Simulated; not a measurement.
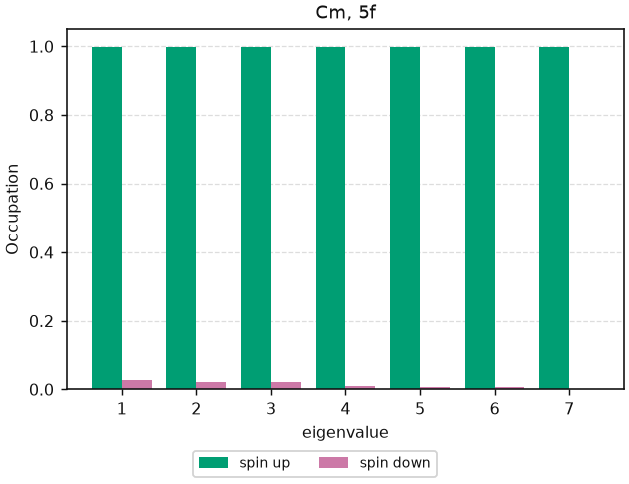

Eigenvalues of the local occupation matrix of the f shell (Löwdin-orthogonalised atomic projectors).

Calculation on RbCmO2, space group R-3m, 4 atoms in the cell, NaFeO2 type.

Method: DFT PBE+U, scalar-relativistic, plane waves, PAW, Ueff = 4 eV on Cm f, spin-polarised, 4×4×4 k mesh, 420 eV cutoff, Gaussian smearing of 0.05 eV.

### How many states of the shell are filled, counting eigenvalues over 0.6?

Counting eigenvalues over 0.6 as filled, Cm has 7 filled f states (f⁷), 7 up and 0 down; the eigenvalues sum to 7.1.

The run may have settled in a state above the lowest, so this need not be the ground state. The structure was built from a prototype or by substitution, so it need not be a known phase. The atoms aren't at rest in this cell (largest force 1.7 eV/Å), so the relaxed material can differ. The k mesh is coarse for this system. The cell is at −11 GPa in this functional. Spin-orbit coupling is left out, which matters for Cm.

Cost: the PBE+U single point behind this (4 atoms in its input) took 3.8 s (wall time) on 2 threads of Arm Neoverse V2, with a peak memory of 0.45 GiB. The host was shared, so the time is rough. The program was a development build.
